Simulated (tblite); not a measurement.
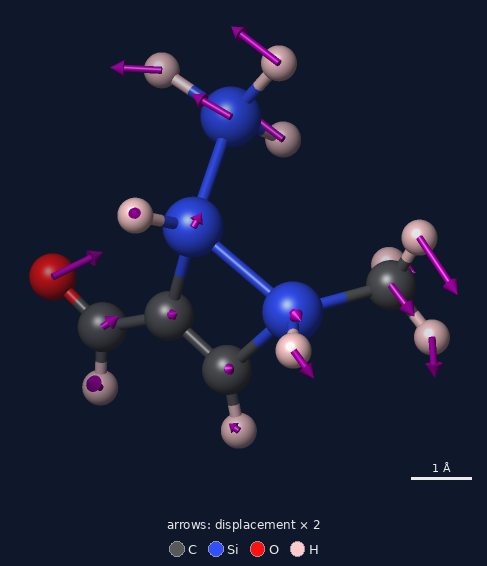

A relaxation of C4H10OSi3. The starting structure is drawn; purple arrows show the displacements, 2 times their true length. The two geometries are superimposed by the best rigid fit.

Style: ball-and-stick. Shown at a tilt.

All numbers below come from GFN2-xTB geometry optimisation, gas phase (tblite). 

Q: Describe the change and its energy.

A: The atom that moves furthest after the best rigid fit is an H atom (0.62 Å). Largest moves by element: H 0.62 Å, O 0.50 Å, Si 0.41 Å, C 0.35 Å. Near-neighbour distances that change, for instance: Si–Si 2.222 → 2.377 Å, C–Si 1.825 → 1.905 Å, Si–Si 2.261 → 2.314 Å, C–C 1.495 → 1.443 Å. Among the angles between lasting bonds that change: Si–Si–Si 114.2° → 128.3°, Si–Si–H 117.5° → 128.2°, C–C–H 132.3° → 123.5°. Over 84 geometry steps the energy falls by 0.500 eV.

Timing: the GFN2-xTB geometry optimisation behind this (18 atoms in its input) needed 2.9 s on one thread of Intel Xeon at 2.5 GHz, with a peak memory of 0.18 GiB. The host was shared with other jobs, which can slow a run.
